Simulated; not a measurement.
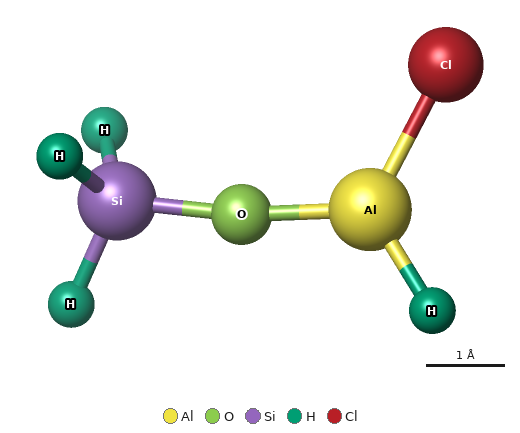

Fig. 1: The starting structure (ball-and-stick view, seen at a tilt). Sticks mark near contacts.

## Nudged elastic band of AlSiH₄ClO

The run: nudged elastic band of AlSiH₄ClO. Method and program: RKS r2SCAN/def2-SVP.

It belongs to a series of runs on one base structure; here: band between the two ends.

**The input**
```yaml
crystal:
  periodic: [false, false, false]
  atoms:
    - { symbol: Al, position_ang: [0.517093, 0.082545, -0.310078] }
    - { symbol: O, position_ang: [0.202839, -0.218997, 1.321168] }
    - { symbol: Si, position_ang: [-0.336521, -0.516277, 2.855711] }
    - { symbol: H, position_ang: [-1.433594, -1.528966, 2.83281] }
    - { symbol: H, position_ang: [0.782995, -1.038455, 3.693525] }
    - { symbol: H, position_ang: [-0.850927, 0.744422, 3.46813] }
    - { symbol: H, position_ang: [1.98643, 0.210946, -0.837691] }
    - { symbol: Cl, position_ang: [-1.104716, 0.284084, -1.629276] }
basis:
  gaussian: { orbitals: def2-SVP }
hamiltonian:
  xc: r2scan
neb:
  order_check: false
  images: 5
  f_tol: 0.03
  max_iterations: 60
  final_atoms:
    - { symbol: Al, position_ang: [0.32675859, 0.2461663, -1.00626674] }
    - { symbol: O, position_ang: [0.81584147, -0.23645056, 0.9465857] }
    - { symbol: Si, position_ang: [-0.19500591, -0.43330195, 2.35455569] }
    - { symbol: H, position_ang: [-1.12806427, -1.56509417, 2.16305437] }
    - { symbol: H, position_ang: [0.81184892, -0.77345171, 3.40389591] }
    - { symbol: H, position_ang: [-0.86336798, 0.84329325, 2.68924283] }
    - { symbol: H, position_ang: [1.76419594, -0.37407118, 1.10261917] }
    - { symbol: Cl, position_ang: [-1.76860776, 0.31221202, -0.25938794] }
  initial_path:
    images:
      - { positions_ang: [[0.517093, 0.082545, -0.310078], [0.202839, -0.218997, 1.321168], [-0.336521, -0.516277, 2.855711], [-1.433594, -1.528966, 2.83281], [0.782995, -1.038455, 3.693525], [-0.850927, 0.744422, 3.46813], [1.98643, 0.210946, -0.837691], [-1.104716, 0.284084, -1.629276]] }
      - { positions_ang: [[0.35221794, 0.05575801, -0.20637704], [0.55977631, -0.15442842, 1.39256181], [-0.24451884, -0.48033981, 2.7310348], [-1.28610606, -1.42684088, 2.45695644], [0.64690044, -1.07766262, 3.68162247], [-0.80937273, 0.76956371, 3.28060428], [1.91263302, 0.12999462, -0.47664598], [-1.36793108, 0.20325738, -1.46545778]] }
      - { positions_ang: [[0.18734289, 0.02897103, -0.10267607], [0.91671362, -0.08985985, 1.46395562], [-0.15251668, -0.44440261, 2.60635859], [-1.13861812, -1.32471576, 2.08110289], [0.51080587, -1.11687024, 3.66971995], [-0.76781847, 0.79470543, 3.09307855], [1.83883604, 0.04904324, -0.11560097], [-1.63114616, 0.12243076, -1.30163957]] }
      - { positions_ang: [[0.02246783, 0.00218404, 0.00102489], [1.27365094, -0.02529127, 1.53534944], [-0.06051451, -0.40846542, 2.48168239], [-0.99113018, -1.22259063, 1.70524933], [0.37471131, -1.15607785, 3.65781742], [-0.7262642, 0.81984714, 2.90555283], [1.76503906, -0.03190814, 0.24544405], [-1.89436125, 0.04160413, -1.13782135]] }
      - { positions_ang: [[0.12389809, 0.08351146, -0.33473898], [1.12104778, -0.0956777, 1.33909486], [-0.10534498, -0.41674426, 2.43930683], [-1.03677488, -1.33675848, 1.85785101], [0.52042385, -1.02853581, 3.57317691], [-0.77196546, 0.82766251, 2.8334495], [1.76475802, -0.14596248, 0.53116909], [-1.85244342, 0.13180676, -0.84501021]] }
      - { positions_ang: [[0.22532834, 0.16483888, -0.67050286], [0.96844463, -0.16606413, 1.14284028], [-0.15017545, -0.42502311, 2.39693126], [-1.08241957, -1.45092632, 2.01045269], [0.66613638, -0.90099376, 3.48853641], [-0.81766672, 0.83547788, 2.76134616], [1.76447698, -0.26001683, 0.81689413], [-1.81052559, 0.22200939, -0.55219907]] }
      - { positions_ang: [[0.32675859, 0.2461663, -1.00626674], [0.81584147, -0.23645056, 0.9465857], [-0.19500591, -0.43330195, 2.35455569], [-1.12806427, -1.56509417, 2.16305437], [0.81184892, -0.77345171, 3.40389591], [-0.86336798, 0.84329325, 2.68924283], [1.76419594, -0.37407118, 1.10261917], [-1.76860776, 0.31221202, -0.25938794]] }
```

Run as:
```bash
dft run input.yaml --threads 2 --pin off --max-ram 3072MiB --backend cpu --events-out ev --progress --plain --runs-dir out
```

**The program's output**
```
Engine: dft, x86_64-unknown-linux-gnu
Functional definition: r2SCAN
  parameter k0 = 0.174
  parameter k1 = 0.065
  parameter a1 = 4.9479
  exchange = r2scan_x(k0 = k0, k1 = k1, a1 = a1)
  correlation = r2scan_c
959 factors; their error is unknown
mean field evaluation 1: about -29094.7696 eV, gradient 5.5e1 eV
mean field evaluation 2: about -29064.1001 eV, gradient 1.3e2 eV
mean field evaluation 4: about -29100.2388 eV, gradient 5.5e0 eV
mean field evaluation 8: about -29100.3181 eV, gradient 4.8e-2 eV
mean field evaluation 16: about -29100.2533 eV, gradient 2.9e-5 eV
mean field -29100.25331249 eV, -1069.4145843740 hartree, gradient 2.9e-5 eV, S^2 0.000000; 0 other end points of the search recorded, 0 dependent functions left out
the calculation of the forces begins
reference -29100.25332414 eV, -1069.4145848022 hartree; 28, 28 occupied and 60, 60 virtual orbitals, 959 factors
959 factors; their error is unknown
mean field evaluation 32: about -29098.3691 eV, gradient 9.0e-6 eV
mean field -29098.36912868 eV, -1069.3453418958 hartree, gradient 8.9e-6 eV, S^2 0.000000; 0 other end points of the search recorded, 0 dependent functions left out
[... from here on the field's lines of each further geometry are left out, up to the last ...]
NEB iter   1: max|band force component| = 7.612e0 eV/Å  barrier→ = 4.7370 eV  barrier← = 2.8528 eV  Δτ_max = 0.1973 Å  (189 SCF iters)
NEB iter   2: max|band force component| = 2.387e0 eV/Å  barrier→ = 3.8455 eV  barrier← = 1.9613 eV  Δτ_max = 0.2000 Å  (157 SCF iters)
NEB iter   3: max|band force component| = 2.179e0 eV/Å  barrier→ = 3.0852 eV  barrier← = 1.2010 eV  Δτ_max = 0.2000 Å  (153 SCF iters)
NEB iter   4: max|band force component| = 1.666e0 eV/Å  barrier→ = 2.8143 eV  barrier← = 0.9301 eV  Δτ_max = 0.2000 Å  (161 SCF iters)
NEB iter   5: max|band force component| = 1.074e0 eV/Å  barrier→ = 2.5482 eV  barrier← = 0.6641 eV  Δτ_max = 0.1953 Å  (152 SCF iters)
NEB iter   6: max|band force component| = 8.062e-1 eV/Å  barrier→ = 2.3247 eV  barrier← = 0.4406 eV  Δτ_max = 0.2000 Å  (146 SCF iters)
NEB iter   7: max|band force component| = 6.230e-1 eV/Å  barrier→ = 2.4601 eV  barrier← = 0.5759 eV  Δτ_max = 0.1319 Å  (155 SCF iters)
NEB iter   8: max|band force component| = 6.587e-1 eV/Å  barrier→ = 2.2385 eV  barrier← = 0.3544 eV  CI = image 4  Δτ_max = 0.2000 Å  (146 SCF iters)
NEB iter   9: max|band force component| = 1.485e0 eV/Å  barrier→ = 2.5513 eV  barrier← = 0.6671 eV  CI = image 4  Δτ_max = 0.2000 Å  (152 SCF iters)
NEB iter  10: max|band force component| = 1.327e0 eV/Å  barrier→ = 2.8225 eV  barrier← = 0.9383 eV  CI = image 4  Δτ_max = 0.2000 Å  (153 SCF iters)
NEB iter  11: max|band force component| = 1.269e0 eV/Å  barrier→ = 3.1743 eV  barrier← = 1.2901 eV  CI = image 4  Δτ_max = 0.1020 Å  (155 SCF iters)
NEB iter  12: max|band force component| = 6.562e-1 eV/Å  barrier→ = 3.0358 eV  barrier← = 1.1516 eV  CI = image 4  Δτ_max = 0.0695 Å  (146 SCF iters)
NEB iter  13: max|band force component| = 2.776e-1 eV/Å  barrier→ = 3.0509 eV  barrier← = 1.1667 eV  CI = image 4  Δτ_max = 0.0851 Å  (144 SCF iters)
NEB iter  14: max|band force component| = 2.734e-1 eV/Å  barrier→ = 3.0339 eV  barrier← = 1.1497 eV  CI = image 4  Δτ_max = 0.0415 Å  (144 SCF iters)
NEB iter  15: max|band force component| = 2.020e-1 eV/Å  barrier→ = 3.0235 eV  barrier← = 1.1394 eV  CI = image 4  Δτ_max = 0.0423 Å  (142 SCF iters)
NEB iter  16: max|band force component| = 2.702e-1 eV/Å  barrier→ = 3.0138 eV  barrier← = 1.1296 eV  CI = image 4  Δτ_max = 0.0422 Å  (141 SCF iters)
NEB iter  17: max|band force component| = 2.846e-1 eV/Å  barrier→ = 3.0068 eV  barrier← = 1.1226 eV  CI = image 4  Δτ_max = 0.0851 Å  (142 SCF iters)
NEB iter  18: max|band force component| = 2.590e-1 eV/Å  barrier→ = 3.0006 eV  barrier← = 1.1164 eV  CI = image 4  Δτ_max = 0.0847 Å  (146 SCF iters)
NEB iter  19: max|band force component| = 1.628e-1 eV/Å  barrier→ = 2.9968 eV  barrier← = 1.1127 eV  CI = image 4  Δτ_max = 0.0844 Å  (144 SCF iters)
NEB iter  20: max|band force component| = 1.958e-1 eV/Å  barrier→ = 2.9944 eV  barrier← = 1.1102 eV  CI = image 4  Δτ_max = 0.0419 Å  (144 SCF iters)
NEB iter  21: max|band force component| = 1.617e-1 eV/Å  barrier→ = 2.9928 eV  barrier← = 1.1086 eV  CI = image 4  Δτ_max = 0.0419 Å  (141 SCF iters)
NEB iter  22: max|band force component| = 9.444e-2 eV/Å  barrier→ = 2.9917 eV  barrier← = 1.1075 eV  CI = image 4  Δτ_max = 0.0418 Å  (147 SCF iters)
NEB iter  23: max|band force component| = 6.735e-2 eV/Å  barrier→ = 2.9910 eV  barrier← = 1.1068 eV  CI = image 4  Δτ_max = 0.0389 Å  (142 SCF iters)
NEB iter  24: max|band force component| = 7.820e-2 eV/Å  barrier→ = 2.9905 eV  barrier← = 1.1064 eV  CI = image 4  Δτ_max = 0.0194 Å  (140 SCF iters)
NEB iter  25: max|band force component| = 7.342e-2 eV/Å  barrier→ = 2.9902 eV  barrier← = 1.1061 eV  CI = image 4  Δτ_max = 0.0195 Å  (147 SCF iters)
NEB iter  26: max|band force component| = 6.663e-2 eV/Å  barrier→ = 2.9901 eV  barrier← = 1.1059 eV  CI = image 4  Δτ_max = 0.0195 Å  (138 SCF iters)
NEB iter  27: max|band force component| = 4.479e-2 eV/Å  barrier→ = 2.9899 eV  barrier← = 1.1058 eV  CI = image 4  Δτ_max = 0.0195 Å  (140 SCF iters)
NEB iter  28: max|band force component| = 3.554e-2 eV/Å  barrier→ = 2.9898 eV  barrier← = 1.1057 eV  CI = image 4  Δτ_max = 0.0195 Å  (138 SCF iters)
NEB iter  29: max|band force component| = 3.373e-2 eV/Å  barrier→ = 2.9897 eV  barrier← = 1.1056 eV  CI = image 4  Δτ_max = 0.0194 Å  (138 SCF iters)
NEB iter  30: max|band force component| = 2.803e-2 eV/Å  barrier→ = 2.9896 eV  barrier← = 1.1055 eV  CI = image 4  Δτ_max = 0.0194 Å  (247 SCF iters)
NEB iter  31: max|band force component| = 5.679e-2 eV/Å  barrier→ = 2.9895 eV  barrier← = 1.1053 eV  CI = image 4  Δτ_max = 0.0388 Å  (30 SCF iters)
NEB iter  32: max|band force component| = 1.533e-1 eV/Å  barrier→ = 2.9895 eV  barrier← = 1.1053 eV  CI = image 4  Δτ_max = 0.0194 Å  (145 SCF iters)
NEB iter  33: max|band force component| = 9.547e-2 eV/Å  barrier→ = 2.9892 eV  barrier← = 1.1050 eV  CI = image 4  Δτ_max = 0.0388 Å  (147 SCF iters)
NEB iter  34: max|band force component| = 5.053e-2 eV/Å  barrier→ = 2.9892 eV  barrier← = 1.1050 eV  CI = image 4  Δτ_max = 0.0388 Å  (139 SCF iters)
NEB iter  35: max|band force component| = 4.410e-2 eV/Å  barrier→ = 2.9891 eV  barrier← = 1.1049 eV  CI = image 4  Δτ_max = 0.0207 Å  (133 SCF iters)
NEB iter  36: max|band force component| = 4.150e-2 eV/Å  barrier→ = 2.9891 eV  barrier← = 1.1049 eV  CI = image 4  Δτ_max = 0.0104 Å  (135 SCF iters)
the calculation of the forces begins
reference -29098.25172857 eV, -1069.3410275215 hartree; 28, 28 occupied and 60, 60 virtual orbitals, 959 factors
959 factors; their error is unknown
mean field evaluation 1504: about -29097.3311 eV, gradient 1.1e-1 eV
mean field -29097.26424637 eV, -1069.3047382200 hartree, gradient 1.9e-5 eV, S^2 0.000000; 1 other end points of the search recorded, 0 dependent functions left out
the calculation of the forces begins
reference -29097.26425790 eV, -1069.3047386437 hartree; 28, 28 occupied and 60, 60 virtual orbitals, 959 factors
NEB iter  37: max|band force component| = 2.335e-2 eV/Å  barrier→ = 2.9891 eV  barrier← = 1.1049 eV  CI = image 4  Δτ_max = 0.0000 Å  (270 SCF iters)
```

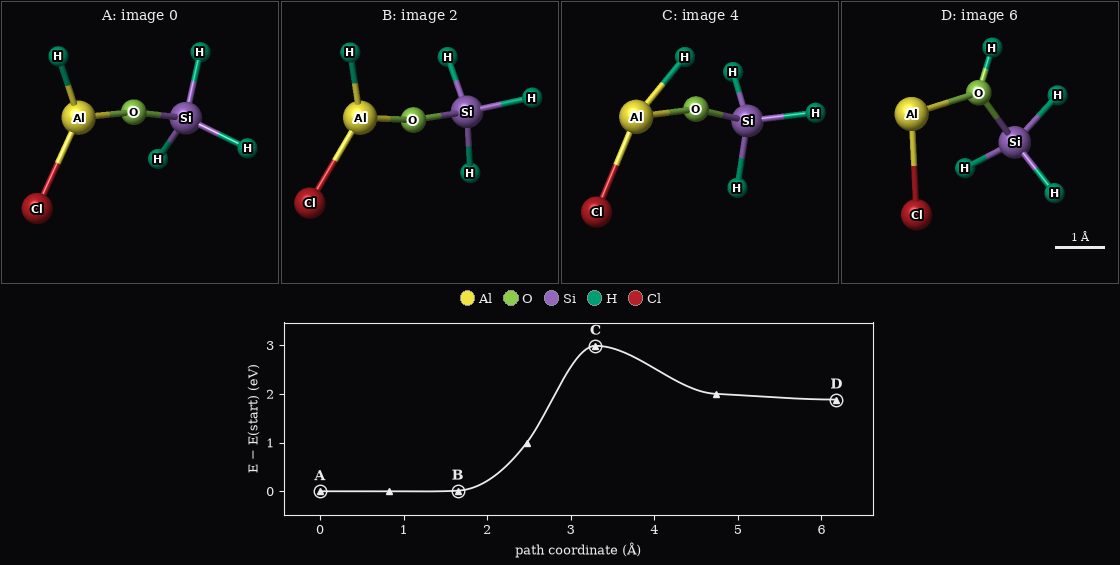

Fig. 2: Images of the last band (counted from 0; ball-and-stick, seen at a tilt) above the energy along the path; the line is a cubic interpolation that uses the forces. The highest image is number 4, 2.989 eV above the start and 1.105 eV above the end (the climbing image); the end lies 1.884 eV above the start. The path is 6.18 Å long. The band converged in 37 iterations.

```
Total energy: -29097.26425790 eV, -1069.3047386437 hartree
Atom 0 at     0.467680     0.078147    -0.735868 Å, force     0.000530    -0.001017    -0.001228 eV/Å
Atom 1 at     0.329709    -0.143042     1.096625 Å, force    -0.000113     0.002293     0.000250 eV/Å
Atom 2 at    -0.183244    -0.406153     2.697963 Å, force     0.000443    -0.000333     0.000232 eV/Å
Atom 3 at    -1.599125    -0.866039     2.668638 Å, force    -0.000076     0.000259    -0.000018 eV/Å
Atom 4 at     0.687513    -1.443835     3.315679 Å, force    -0.000463    -0.000784    -0.000270 eV/Å
Atom 5 at    -0.067148     0.865572     3.463867 Å, force     0.000747    -0.000372     0.000167 eV/Å
Atom 6 at     1.509815     0.195645     0.623552 Å, force    -0.001117     0.000536     0.000919 eV/Å
Atom 7 at    -1.381601    -0.260992    -1.736156 Å, force     0.000048    -0.000583    -0.000051 eV/Å
Dipole moment:     0.106517    -0.019076     0.455751 e Å
this run last wrote the band of iteration 37 to [file]; this run last wrote the band within `neb.f_tol` of iteration 30 to [file]
```

**The last band as extended XYZ (Å, eV, eV/Å)**
```
8
Properties=species:S:1:pos:R:3:forces:R:3 image=0 energy=-29100.25331
Al    0.5171    0.0825   -0.3101    0.0022   0.0001   0.0005
O     0.2028   -0.2190    1.3212   -0.0021  -0.0003   0.0023
Si   -0.3365   -0.5163    2.8557   -0.0014   0.0003  -0.0003
H    -1.4336   -1.5290    2.8328    0.0009   0.0004   0.0006
H     0.7830   -1.0385    3.6935    0.0003   0.0000  -0.0015
H    -0.8509    0.7444    3.4681    0.0005  -0.0005  -0.0003
H     1.9864    0.2109   -0.8377    0.0000   0.0001  -0.0008
Cl   -1.1047    0.2841   -1.6293   -0.0003  -0.0001  -0.0006
8
Properties=species:S:1:pos:R:3:forces:R:3 image=1 energy=-29100.25176
Al    0.5603    0.0767   -0.2900    0.0032  -0.0025   0.0110
O     0.3257   -0.1596    1.3673   -0.0114   0.0009  -0.0008
Si   -0.3491   -0.4768    2.8455    0.0016   0.0037  -0.0095
H    -1.6479   -1.1967    2.6847    0.0001  -0.0032   0.0065
H     0.5782   -1.3253    3.6497    0.0024   0.0008  -0.0041
H    -0.5927    0.8030    3.5743    0.0045   0.0002   0.0001
H     1.9652    0.4764   -0.8549   -0.0005  -0.0006   0.0047
Cl   -1.0762   -0.1784   -1.5822    0.0001   0.0007  -0.0079
8
Properties=species:S:1:pos:R:3:forces:R:3 image=2 energy=-29100.24152
Al    0.5084    0.0355   -0.3137    0.0006   0.0009   0.0181
O    -0.0496   -0.2314    1.2537    0.0021  -0.0038   0.0081
Si   -0.3859   -0.4601    2.8521   -0.0285  -0.0067   0.0329
H    -1.7918   -0.9313    3.0076   -0.0161  -0.0065   0.0466
H     0.5405   -1.4814    3.4262   -0.0118  -0.0039   0.0152
H    -0.2097    0.8243    3.5934   -0.0152  -0.0073   0.0201
H     2.0150    0.3986   -0.5322    0.0219   0.0153  -0.1255
Cl   -0.8632   -0.1349   -1.8927    0.0469   0.0119  -0.0156
8
Properties=species:S:1:pos:R:3:forces:R:3 image=3 energy=-29099.26110
Al    0.4626    0.0271   -0.4417   -0.1995  -0.1203   0.8216
O     0.0632   -0.2159    1.1725   -0.8165  -0.1702   0.1724
Si   -0.2973   -0.4284    2.7456   -0.2173  -0.0604   0.1575
H    -1.7253   -0.8318    2.7741   -0.2042  -0.0875   0.4271
H     0.5694   -1.4899    3.3428   -0.0488  -0.0080   0.0556
H    -0.0829    0.8453    3.4969   -0.0502  -0.0244   0.0780
H     1.8990    0.2528    0.1199    1.0191   0.3568  -1.5698
Cl   -1.1251   -0.1399   -1.8157    0.5175   0.1140  -0.1422
8
Properties=species:S:1:pos:R:3:forces:R:3 image=4 energy=-29097.26425
Al    0.4677    0.0781   -0.7359    0.0005  -0.0010  -0.0012
O     0.3297   -0.1430    1.0966   -0.0001   0.0023   0.0003
Si   -0.1832   -0.4062    2.6980    0.0004  -0.0003   0.0002
H    -1.5991   -0.8660    2.6686   -0.0001   0.0003   0.0000
H     0.6875   -1.4438    3.3157   -0.0005  -0.0008  -0.0003
H    -0.0671    0.8656    3.4639    0.0007  -0.0004   0.0002
H     1.5098    0.1956    0.6236   -0.0011   0.0005   0.0009
Cl   -1.3816   -0.2610   -1.7362    0.0000  -0.0006  -0.0001
8
Properties=species:S:1:pos:R:3:forces:R:3 image=5 energy=-29098.25172
Al    0.3960    0.1291   -1.0689   -0.0018  -0.0018  -0.0263
O     0.7018   -0.0825    1.0196    0.0286   0.0033  -0.0042
Si   -0.1564   -0.4087    2.4897    0.0010   0.0024  -0.0160
H    -1.4210   -1.0755    2.1223    0.0083  -0.0066  -0.0425
H     0.7263   -1.2921    3.3023   -0.0050   0.0095   0.0009
H    -0.3808    0.8746    3.2080   -0.0204   0.0030  -0.0210
H     1.6447    0.1196    1.1392    0.0138  -0.0145   0.0405
Cl   -1.7470   -0.2453   -0.8180   -0.0244   0.0047   0.0687
8
Properties=species:S:1:pos:R:3:forces:R:3 image=6 energy=-29098.36913
Al    0.3268    0.2462   -1.0063    0.0014   0.0000  -0.0010
O     0.8158   -0.2365    0.9466   -0.0040  -0.0042   0.0211
Si   -0.1950   -0.4333    2.3546    0.0074   0.0044  -0.0165
H    -1.1281   -1.5651    2.1631    0.0037  -0.0026  -0.0006
H     0.8118   -0.7735    3.4039   -0.0060   0.0009   0.0003
H    -0.8634    0.8433    2.6892    0.0046   0.0003   0.0013
H     1.7642   -0.3741    1.1026   -0.0038   0.0012  -0.0055
Cl   -1.7686    0.3122   -0.2594   -0.0034   0.0000   0.0007
```

**Summary**

| quantity | value |
| --- | --- |
| outcome | converged |
| highest image above the start | 2.989 eV |
| highest image above the end | 1.105 eV |
| hardware | 2 threads of Intel Xeon (Granite Rapids), 32 GiB of memory available, shared host |
| wall time | 4.3 min (CPU time 8.3 min) |
| peak memory | 0.16 GiB |

**Remarks**

Whether the highest image is a saddle point, and of what order, was not checked.
